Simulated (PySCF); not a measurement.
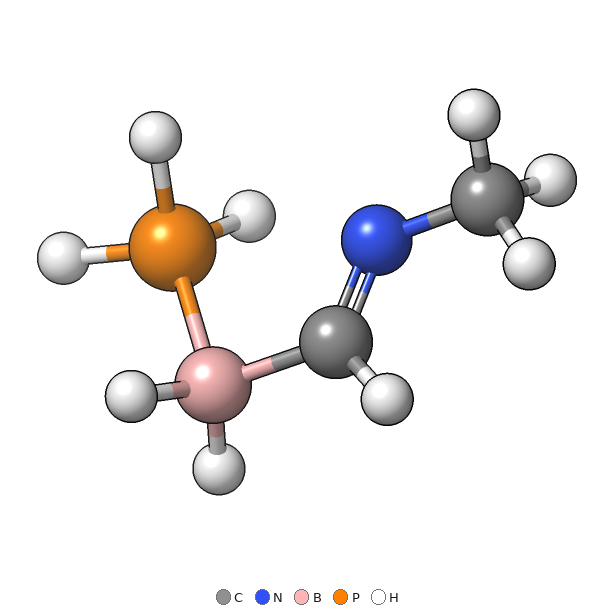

The picture shows a molecular structure as a ball-and-stick model. Multiple sticks mark multiple bonds (one Kekulé form).

The computed structure is the end point of a PBE0-D3(BJ)/def2-SVP optimisation. No frequency run is at hand to confirm it as a minimum.

Identify the structure.

The molecule is C₂H₉BNP. SMILES: `C/N=C/[BH2-][PH3+]`. It has no ring. Among its groups: imine, B–H bond. This geometry has Cs symmetry. Coordination: 1 C tetrahedral; 1 N bent; 1 C trigonal planar; 1 B tetrahedral; 1 P tetrahedral.

Cost: the PBE0-D3(BJ)/def2-SVP geometry optimisation behind this (14 atoms in its input) needed 43 s (wall time) on one thread of Arm Neoverse V1, with a peak memory of 0.52 GiB. The host was shared, so the time is rough.
